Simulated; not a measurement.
# Relaxation around Rb on the Ga site in GaN

Rb on the Ga site in GaN, a crystal with space group F4̄3m: charge state +1, in a supercell of 54 atoms whose total spin moment was set to 1 μB. The atoms were relaxed with r²SCAN.

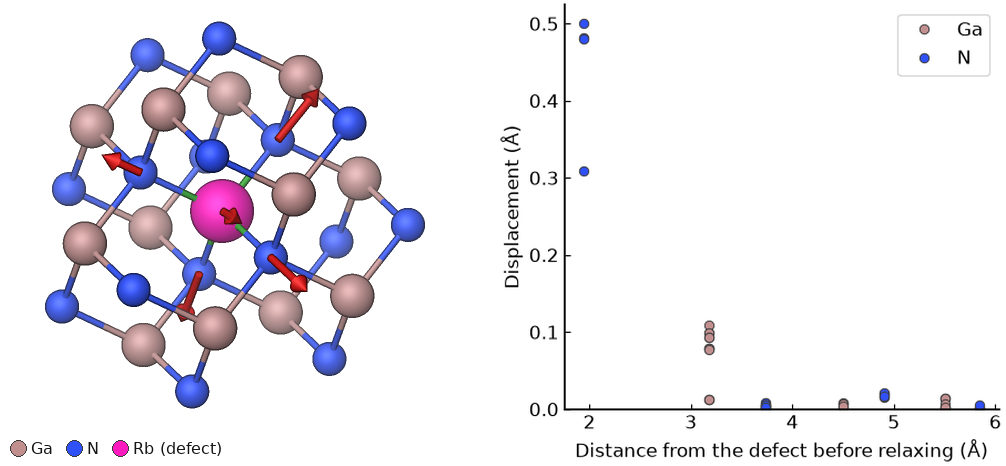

Left: the surroundings of the defect before relaxing, with arrows 3 times as long as the displacements. Right: how far each other atom moves.

The nearest neighbours of the Rb atom are four N. Their distance from it grows from 1.95 to 2.39 Å on average. They don't all do so alike: afterwards they lie between 2.37 and 2.44 Å away. Rb itself leaves the site's centre by 0.18 Å. The largest displacement of another atom is 0.50 Å; beyond 4.8 Å, half the shortest distance between a defect and its periodic image, no atom moves by more than 0.03 Å.

Cost of the run (relaxation of atoms, r2SCAN, spin-polarised, RbGa26N27, 54 atoms, charge +1, k-mesh 2×2×2, cutoff 500 eV): 27 min of wall time on 4 threads of Arm Neoverse V1, shared host.
